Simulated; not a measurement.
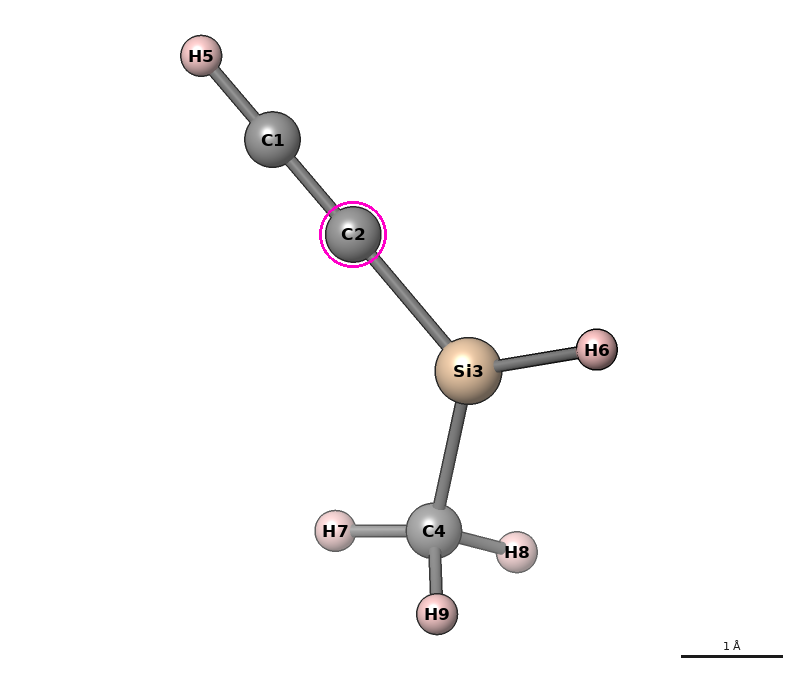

Orthographic view. Depth is shown by fading: the farther an atom, the more it takes the colour of the background. State: charge +1, singlet. The computed structure is the end point of a PBE-D4/def2-SVP optimisation. No frequency run is at hand to confirm it as a minimum.

### Which atoms are bonded to the circled atom?

The circled atom is C2; it is bonded to C1, Si3.

### Which atom is nearest the viewer?

H6, 1.1 Å in front of the mean position.

### Of C4 and H9, which is nearer the viewer?

H9; the bond to C4 points away from the viewer, so it looks shorter than its 1.11 Å.

### What is the shortest path along bonds from the circled atom to H8?

C2–Si3–C4–H8, 3 bonds; through space the two are 3.87 Å apart.

The run behind this (9 atoms in its input) took 7.5 s of wall time on 2 threads of Intel Xeon at 2.3 GHz. The host was shared, and the program was a development build.
